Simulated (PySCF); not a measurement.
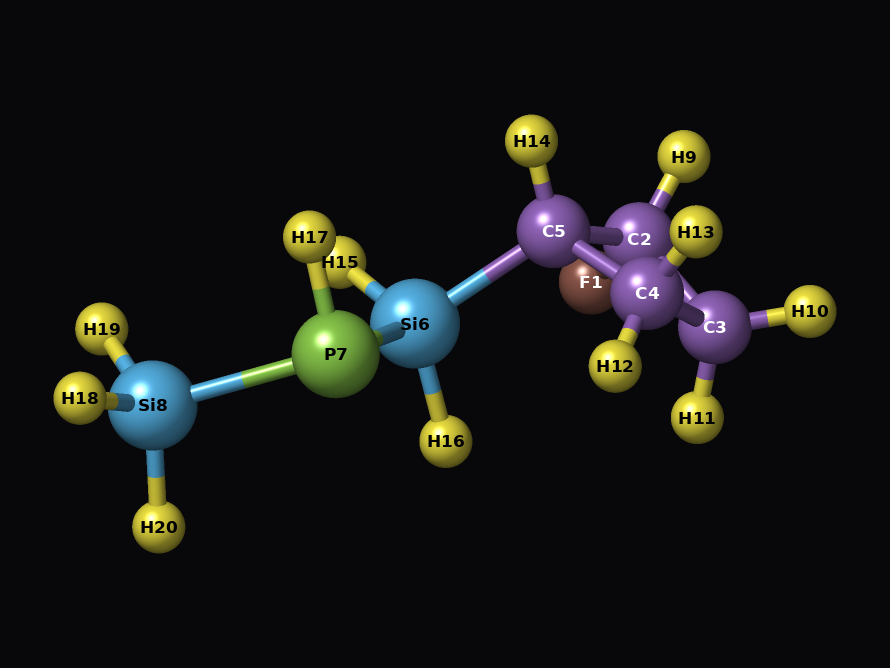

Every bond is drawn as one stick. Computed geometry: GFN2-xTB optimisation. No frequency run is at hand to confirm it as a minimum. Computed with PBE0/pcSseg-1 (PySCF 2.14.0).

List the Mayer bond orders of F1–C2, C2–C3, C2–C5, C3–C4, C4–C5, C5–Si6, Si6–P7, P7–Si8 (bonds between heavy atoms, one of each equivalent set).

```json
{"bond": "F1–C2", "Mayer order": "0.87", "length (Å)": "1.379"}
{"bond": "C2–C3", "Mayer order": "1.03", "length (Å)": "1.528"}
{"bond": "C2–C5", "Mayer order": "0.99", "length (Å)": "1.528"}
{"bond": "C3–C4", "Mayer order": "1.04", "length (Å)": "1.535"}
{"bond": "C4–C5", "Mayer order": "1.01", "length (Å)": "1.540"}
{"bond": "C5–Si6", "Mayer order": "0.84", "length (Å)": "1.903"}
{"bond": "Si6–P7", "Mayer order": "0.96", "length (Å)": "2.234"}
{"bond": "P7–Si8", "Mayer order": "0.96", "length (Å)": "2.225"}
```

The geometry is semi-empirical. Around P, Si such bond lengths and angles can be off by a tenth of an ångström or more and by several degrees, and values that hang on the shape move with them.

Cost: the PBE0/pcSseg-1 NMR shielding run behind this (20 atoms in its input) took 77 s (wall time) on one thread of Arm Neoverse N1, with a peak memory of 0.9 GiB. The host was shared, so the time is rough.
